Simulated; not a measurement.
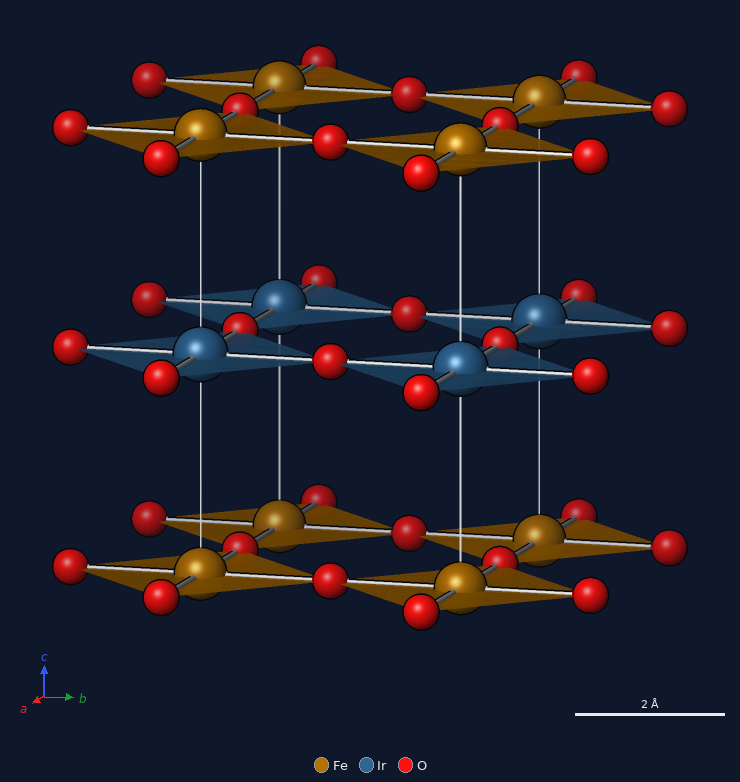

Figure 1. The structure (polyhedral view of the cell of the calculation, seen slightly off an axis; polyhedra are completed across the faces of the cell). An atom can appear more than once, as a periodic image.

**FeIrO4: band-structure calculation**

System: FeIrO4 (P4/mmm, 6 atoms in the cell).
Method: DFT PBE+D3(BJ), scalar-relativistic, plane waves, PAW, spin-polarised.

The structure was made by a generator, so it may or may not be a known phase. Figures and captions count atoms from 1; the log counts them from 0 in places.

The input:
```yaml
crystal:
  lattice:
    - [3.6494511311, 0.0, 0.0]
    - [0.0, 3.6494511311, 0.0]
    - [0.0, 0.0, 5.9973458186]
  atoms:
    - { symbol: Fe, position: [0.0, 0.0, 0.0], spin: 2.88 }
    - { symbol: Ir, position: [0.0, 0.0, 0.5] }
    - { symbol: O, position: [0.5, 0.0, 0.0], spin: 0.5 }
    - { symbol: O, position: [0.0, 0.5, 0.0], spin: 0.5 }
    - { symbol: O, position: [0.5, 0.0, 0.5] }
    - { symbol: O, position: [0.0, 0.5, 0.5] }
basis:
  ecutwfc: 420
kpoints:
  mp_grid: { grid: [10, 10, 6] }
  band_path:
    path:
      - [[0.0, 0.0, 0.0], [0.0, 0.5, 0.0], [0.5, 0.5, 0.0], [0.0, 0.0, 0.0], [0.0, 0.0, 0.5], [0.0, 0.5, 0.5], [0.5, 0.5, 0.5], [0.0, 0.0, 0.5]]
      - [[0.0, 0.5, 0.0], [0.0, 0.5, 0.5]]
      - [[0.5, 0.5, 0.0], [0.5, 0.5, 0.5]]
    npoints: 14
hamiltonian:
  xc: pbe
  dispersion: d3bj
scf:
  occupations: { method: gaussian, width: 0.1 }
  n_extra_bands: 15
output:
  forces: true
  stress: true
  eigenvalues: true
  populations: true
  dos: { projected: true, de: 0.02, nscf_kmesh: { grid: [12, 12, 8] } }
  bader: true
  write_density: true
  write_potential: true
  elf: true
  volumetric_format: npy
magnetization:
  spin_polarized: true
checkpoint:
  read: start.run
  write: ck
  compress: false
  write_wavefunctions: false
  write_every: 100000
```

Run as:
```bash
dft run input.yaml --threads 1 --pin off --max-ram 2560MiB --backend cpu --events-out ev --progress --plain --runs-dir out
```

Output:
```
Warning: checkpoint.read: spin seed differs: saved a432444910e9…, current 513c38a3d1b6…; the loaded state replaces the seed-built initial guess (but the starting_ns of a DFT+U solve that opens without the state's occupation matrices), so the run may converge into the producing seed's basin, or, where the symmetry group that follows from this deck's starting moments and starting_ns does not hold the saved magnetisation, lose that magnetisation at its first build. Where atoms have moved since the state was saved, this difference can also decide whether moments are moved with them. A self-consistent run of this deck without the state starts from its starting moments and, under a DFT+U term, its starting_ns
scf.n_extra_bands = 15 over 29 filled bands (N_el = 57.0): the run solves 44 bands
Engine: dft, x86_64-unknown-linux-gnu
Pseudopotentials: kind: paw
Pseudopotential: Fe, paw, valence charge 16, recommended cutoff 420 eV (normal), Fe.paw
Pseudopotential: Ir, paw, valence charge 17, recommended cutoff 420 eV (normal), Ir.paw
Pseudopotential: O, paw, valence charge 6, recommended cutoff 420 eV (normal), O.paw
Functional definition: PBE
  parameter kappa = 0.804
  parameter beta = 0.06672455060314922
  exchange = pbe_x(kappa = kappa, mu = beta*pi^2/3)
  correlation = pbe_c(beta = beta)
Crystal: 6 atoms, lattice volume = 79.876 Å³
Basis set: ecut = 420 eV, 1533 PW (Γ), exchange–correlation on 50×50×90 points (8 copies of the dense FFT grid, shifted against one another)
Bands: 44, of which v1, the nominal top of the filled ones, is band 29 counted from 1 (28 counted from 0)
Symmetry: 16 space group operations
Space group: P4/mmm (ITA 123), of the structure as read, at distance tolerance 4.3e-5 Å
Magnetic group: BNS 123.339 (UNI 999), of the structure as read, at distance tolerance 4.3e-5 Å
k-points: 84 of 600
Non-local potential: Fe, projectors of the file, l = 0: 3, l = 1: 2, l = 2: 3, l = 3: 1
Non-local potential: Ir, projectors of the file, l = 0: 3, l = 1: 2, l = 2: 2, l = 3: 1
Non-local potential: O, projectors of the file, l = 0: 2, l = 1: 2, l = 2: 1
PAW form: soft (Blöchl's): semilocal exchange-correlation on the pseudo side does not see the compensation charge
PAW one-centre angular grid: Fe, 590 points (default); XC on 64 Gauss nodes
PAW one-centre angular grid: Ir, 590 points (default); XC on 64 Gauss nodes
PAW one-centre angular grid: O, 110 points (default); XC on 64 Gauss nodes
Initial density: read from a saved state, or passed on in memory by an earlier SCF of this step, an earlier step, the calling program or the single point that the run made first
Stability of the state it starts from, as read at its close in the collinear treatment: not read negative (Ritz values of 1 − χ₀K, real part plus size of imaginary part, from 0.80 to 1.8, by its mixing steps under the symmetry group of the SCF that read it); its run was given moments
Starting moments: Σ|m| = 3.88 μB on 3 of 6 sites; this step starts from the density that it was given
Initial wavefunctions: pseudopotential atomic-orbital guess
Functional: x = pbe(κ = 0.804, μ = 0.2195149727645171), c = pbe(β = 0.06672455060314922)
iter 1 solved again at ethr=9.77e-8 eV; its pass at ethr=3.10e-3 eV (dr2=5.57e-5 eV) is discarded
SCF iter   1: F=—  HF=-18680.274371 eV  |F-HF|=—  |Δ(HF+E_count)|=         —  Δρ=2.71e-7 (↑2.71e-7 ↓2.37e-7)  dr2=1.48e-10  dr2_m=1.96e-12  M=4.019 μB ∫|m|=4.261 μB  β_m=0.30  ethr=9.77e-8  ⟨swp⟩=3.1  Hψ=48953  notcnv=0
eigensolver tolerance schedule: the retry pair's looser diagonalisation over-reported the residual by 375450.98 of it (diagonalisation noise at an unbounded share of the residual, at the tolerance the schedule requests for it); recorded, not acted on — ethr = c·dr2/N_el stays at c = 1.0e-1
preconditioner: auto → Kerker (q_TF=auto, 2.579 Å⁻¹)  [metal: Δε(μ)=0.013 eV  Ē_g=15.316 eV  σ=0.100 eV  W_gap=0.07  n_scr=20 (ndim 8)  ℏωp=26.6 eV  f_vac=0.137  D(μ)=4.03/eV (n_scr^D=36)]
spin=Collinear: Kerker preconditioning applied to the charge; magnetization (m = ρ↑ − ρ↓) channel mixes plain (no charge-response kernel on spin).
SCF iter   2: F=-18680.274371 eV  HF=-18680.274371 eV  |F-HF|=1.56e-10  |Δ(HF+E_count)|=   9.28e-8  Δρ=3.35e-7 (↑1.56e-7 ↓3.35e-7)  dr2=1.77e-10  dr2_m=1.13e-11  M=4.019 μB ∫|m|=4.261 μB  ethr=1.00e-12  ⟨swp⟩=10.6  Hψ=42815  notcnv=0
SCF 1 converged in 2 iterations: F = -18680.274371 eV  dr2 = 1.77e-10
  greatest PAW one-centre occupation: 1.001 electrons in one spin orbital (limit 2), on the Fe atom at site 0 (counted from 0), in its partial waves of l = 1
NSCF: frozen V_eff on 129 k-points
NSCF: frozen V_eff on 140 k-points
SCF converged after 2 iterations
Magnetization: 4.0194 μB (30.5097 up, 26.4903 down)
Absolute magnetization: 4.2734 μB (∫|ρ↑−ρ↓|, with the PAW one-centre terms)
Spin contamination: 0.2345 ħ² per cell (⟨S²⟩ above its minimum at these occupations)
Per-site moments (μB) at R_I (Å): [(2.62127291213591, 0.7526992957893751), (0.01860895829760056, 0.7526992957893751), (0.45855173955371314, 0.7526992957893751), (0.4585517395537136, 0.7526992957893751), (-0.02821901991089688, 0.7526992957893751), (-0.028219019910896925, 0.7526992957893751)]
Free energy (F): -18680.274371 eV
Harris-Foulkes:  -18680.274371 eV  (|F-HF|=1.56e-10)
Internal energy: -18680.254221 eV  (E = F + TS)
E sigma→0 (E₀):  -18680.264296 eV
Entropy (-TS):   -0.020150 eV (-3.358 meV/atom)
Fermi energy:    7.725963 eV
--- Per-component energies (eV) ---
  E_band       = -830.766213
  E_kinetic    = 1652.314249
  E_local      = -6897.195905  (includes V_loc(G=0)·N_el)
  E_nonlocal   = 484.757983
  E_hartree    = 2705.234761
  E_xc         = -671.677616
  E_vxc        = -815.935864  (∫ρ·V_xc dr)
  E_paw        = -11217.615175  (= ΣΔE_a)
  E_vpaw       = -665.186800  (= ΣTr[D̂ρ^β])
  E_aug_tail   = 0.010173  (compensation charges beyond the density's cutoff)
  E_ewald      = -4735.030642
  E_disp       = -1.052048  (pairwise vdW)
  E_smearing   = -0.020150  (= −TS)
  E_closure    = 0.000000  (closes the sum)
  Σ components = -18680.274371   (vs F -18680.274371, Δ=0.00e0)
--- Forces (eV/Å), atoms counted from 1 ---
  atom   1  Fe     0.00000000     0.00000000     0.00000000
  atom   2  Ir     0.00000000     0.00000000     0.00000000
  atom   3  O      0.00000000     0.00000000     0.00000000
  atom   4  O      0.00000000     0.00000000     0.00000000
  atom   5  O     -0.00000000     0.00000000     0.00000000
  atom   6  O      0.00000000     0.00000000     0.00000000
  max |Σ_I F_I| component: 3.14e-29 eV/Å
--- Stress (GPa, compression-positive) ---
        0.005866       0.000000       0.000000
        0.000000       0.005866       0.000000
        0.000000       0.000000       0.009264
  P = ⅓ Tr σ = 0.0070 GPa (0.070 kbar)
--- Band table (eV; the first three rows and the last of 168) ---
  k-point 0 ↑: bands = ["-86.2340", "-81.9845", "-47.9829", "-47.9829", "-47.9669", "-43.4681", "-43.4681", "-42.3812", "-13.0655", "-12.3697", "-10.7776", "-9.5656", "2.3818", "2.3822", "2.3822", "3.5898", "3.6987", "3.6987", "4.1323", "4.2903", "4.3529", "4.3529", "4.5649", "4.6637", "4.6637", "5.0378", "5.1048", "5.1048", "6.2745", "6.3472", "6.5573", "6.5792", "6.5792", "8.9466", "13.0146", "14.3028", "17.7027", "18.3505", "21.2320", "21.2320", "21.6620", "21.7803", "22.4140", "22.4140"]
  k-point 1 ↑: bands = ["-86.2340", "-81.9845", "-47.9829", "-47.9829", "-47.9668", "-43.4681", "-43.4681", "-42.3812", "-13.0639", "-12.3692", "-10.7805", "-9.5667", "2.3844", "2.3844", "2.4586", "3.5781", "3.6733", "3.6733", "4.1334", "4.3273", "4.4121", "4.4121", "4.5638", "4.6637", "4.6637", "4.9921", "5.0673", "5.0673", "6.2254", "6.2841", "6.5578", "6.5784", "6.5784", "8.9469", "13.0110", "14.1810", "17.8290", "18.7844", "20.5766", "21.1349", "21.1349", "22.5675", "22.5675", "23.0790"]
  k-point 2 ↑: bands = ["-86.2340", "-81.9845", "-47.9829", "-47.9829", "-47.9668", "-43.4682", "-43.4682", "-42.3813", "-13.0606", "-12.3683", "-10.7864", "-9.5689", "2.3882", "2.3882", "2.6546", "3.4890", "3.6286", "3.6286", "4.1355", "4.4073", "4.5464", "4.5464", "4.5613", "4.6637", "4.6637", "4.9537", "4.9690", "4.9690", "6.1212", "6.1259", "6.5585", "6.5767", "6.5767", "8.9474", "13.0092", "13.9883", "18.1278", "19.4627", "20.1107", "20.9852", "20.9852", "22.8329", "22.8329", "22.9637"]
  k-point 83 ↓: bands = ["-86.2189", "-78.5580", "-44.8191", "-44.8191", "-44.2868", "-43.4863", "-43.4863", "-42.3306", "-11.1210", "-11.1210", "-8.7324", "-8.7324", "-2.9173", "-2.2469", "-0.6823", "1.3171", "1.3171", "1.4859", "2.1261", "3.3069", "4.9149", "4.9149", "5.4907", "5.9004", "7.6707", "8.7845", "8.8417", "8.8417", "9.4116", "9.9004", "9.9004", "10.0391", "13.5329", "15.4782", "16.8165", "17.0360", "18.0318", "18.2827", "18.6560", "18.6560", "19.7971", "19.7971", "23.9511", "24.8256"]
--- Löwdin populations: 6 sites ---
  site symbol       q [e]    m [muB]
     0     Fe     14.7965     2.8125
     1     Ir     15.6894     0.0389
     2      O      6.5947     0.6147
     3      O      6.5947     0.6147
     4      O      6.5417    -0.0346
     5      O      6.5417    -0.0346
  spilling = 0.004237 (of n_electrons = 57.000000)
--- Bader charges: 6 sites ---
  site symbol  charge [e]  shift [e]    m [muB]
     0     Fe      1.6095     0.0071     2.9404
     1     Ir      1.6222     0.0110     0.0349
     2      O     -0.8213     0.0035     0.5563
     3      O     -0.8213     0.0035     0.5563
     4      O     -0.7945     0.0055    -0.0342
     5      O     -0.7945     0.0055    -0.0342
  estimated error of the sums over rays = 2.4e-4 e
```

File bader_charges.tsv:
```
# site	symbol	x_ang	y_ang	z_ang	partial_charge_e	electrons	volume_ang3	relative_density_drop	shared_charge_e	partial_wave_shift_e	spin_moment_mub
# quadrature_error_electrons = 2.4e-4
0	Fe	0.0000	0.0000	0.0000	1.60955	24.39045	9.27	-	1.60955	0.00709	2.94040
1	Ir	0.0000	0.0000	2.9987	1.62219	75.37781	16.13	-	1.62219	0.01095	0.03492
2	O	1.8247	0.0000	0.0000	-0.82135	8.82135	14.52	-	-0.82135	0.00353	0.55626
3	O	0.0000	1.8247	0.0000	-0.82135	8.82135	14.52	-	-0.82135	0.00353	0.55626
4	O	1.8247	0.0000	2.9987	-0.79452	8.79452	12.60	-	-0.79452	0.00550	-0.03423
5	O	0.0000	1.8247	2.9987	-0.79452	8.79452	12.60	-	-0.79452	0.00550	-0.03423
```

File populations.tsv:
```
# site	symbol	l	j	q_up	q_dn
# orbitals = lowdin
# n_electrons = 57.000000
# spilling = 0.004237
0	Fe	0_3S	-	0.994920	0.995459
0	Fe	0_4S	-	0.267885	0.238749
0	Fe	1_3P	-	2.997514	2.997645
0	Fe	2_3D	-	4.544168	1.760140
1	Ir	0_5S	-	0.994173	0.994142
1	Ir	0_6S	-	0.372324	0.358554
1	Ir	1_5P	-	2.994972	2.994857
1	Ir	2_5D	-	3.502671	3.477669
2	O	0_2S	-	0.924051	0.907404
2	O	1_2P	-	2.680611	2.082594
3	O	0_2S	-	0.924051	0.907404
3	O	1_2P	-	2.680611	2.082594
4	O	0_2S	-	0.880364	0.880014
4	O	1_2P	-	2.373154	2.408134
5	O	0_2S	-	0.880364	0.880014
5	O	1_2P	-	2.373154	2.408134
```

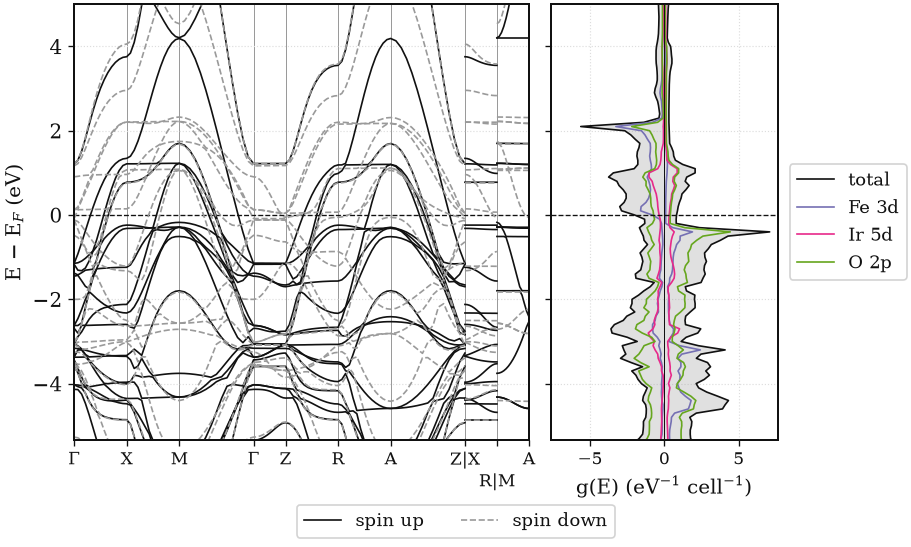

Figure 2. Band structure along Γ–X–M–Γ–Z–R–A–Z|X–R|M–A and density of states (projected on Löwdin-orthogonalised atomic shells), with energies from the Fermi level. Bands cross the Fermi level: a metal at this level of theory.

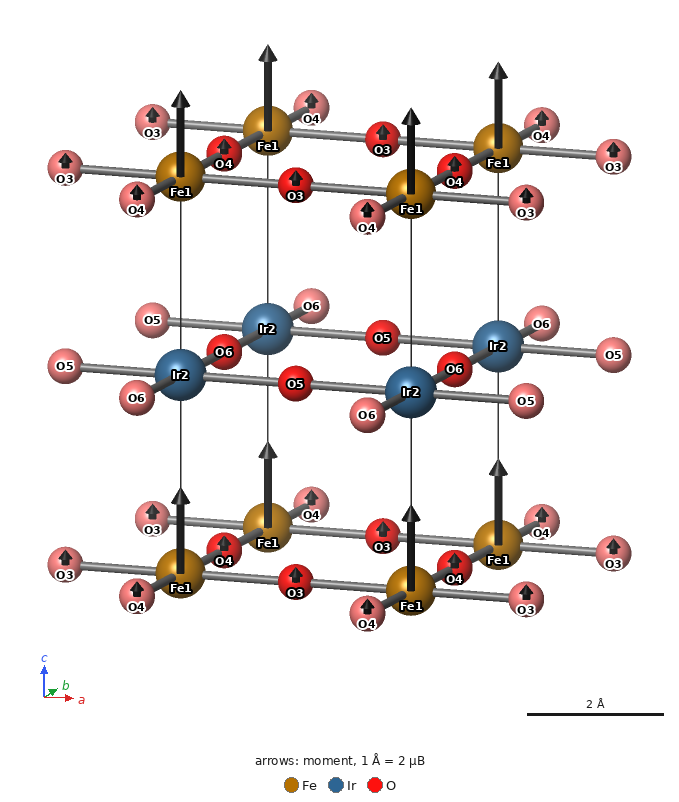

Figure 3. Magnetic moments of the sites as black arrows (ball-and-stick view of the cell of the calculation, seen slightly off an axis; neighbours outside the cell are drawn fainter; atoms are numbered from 1 in the order of the input); small moments hardly show. The run is collinear, so the axis drawn is arbitrary. Site moments: Fe1 (2.62 μB); O3, O4 (0.46 μB). They are counted near the atoms and needn't add up to the moment of the cell.

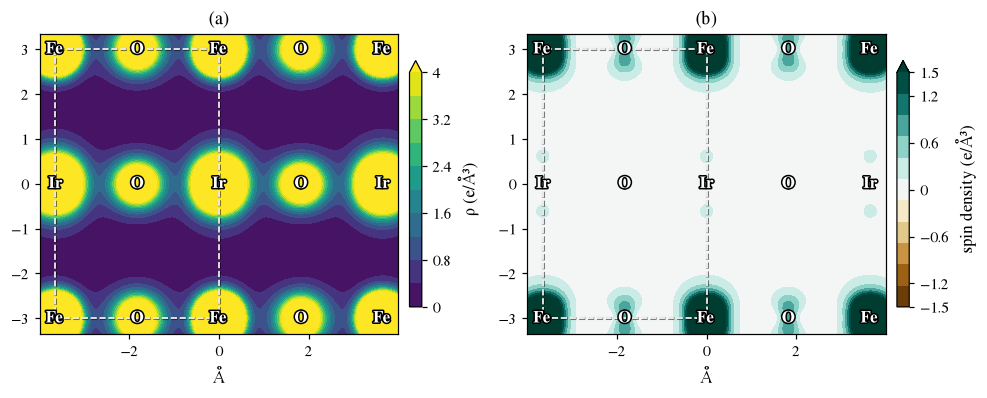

Figure 4. (a) valence charge density (pseudo); (b) magnetisation density (up minus down) on the (100) plane of the conventional cell. The section cuts through Fe, Ir and O sites. Fe–O (1.82 Å): ρ at the midpoint is about 0.89 e/Å³. Ir–O (1.82 Å): the density is about 1.4 e/Å³ at the midpoint. Away from the nuclei the density in this plane falls to 0.06 e/Å³ at its lowest. The cell of the calculation (6 atoms) carries 4.0 μB net. Core electrons are frozen (PAW), so the fields are smoothed inside the atomic spheres.

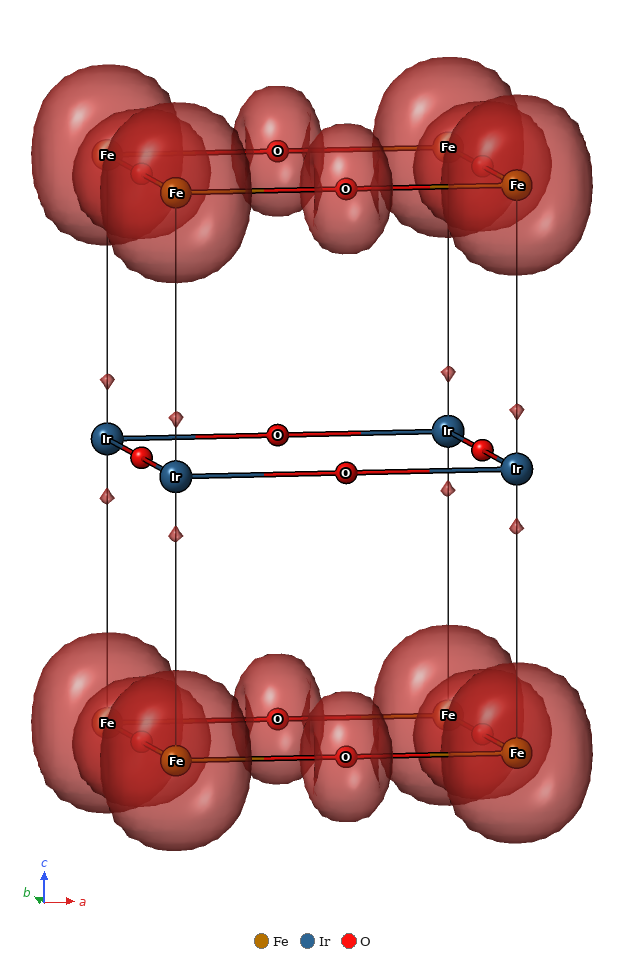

Figure 5. Isosurface of the spin density (up minus down) at +0.15 e/Å³ (red), seen slightly off an axis. Sticks mark near contacts. The outline is the cell set on symmetry axes. The cell of the calculation (6 atoms) carries 4.0 μB net.

Results in brief:

```csv
quantity,value
outcome,converged
space group (tolerance 0.01 Å),P4/mmm (123)
electrons treated,57
free energy,−18680.2744 eV
Fermi energy,7.726 eV
gap on the k-point mesh,none (metallic)
net moment of the cell,4.02 μB
integrated absolute moment,4.27 μB
pressure,0.01 GPa
largest force (length of the vector),under 0.001 eV/Å
hardware,"1 thread of Intel Xeon @ 2.50GHz (Skylake/Cascade Lake), 189 GiB of memory available, shared host"
wall time,4.7 min
peak memory,0.69 GiB
```

Remarks:

Warnings of the run: the state was not tested for a lower one. Spin–orbit coupling is left out, which matters for Ir.
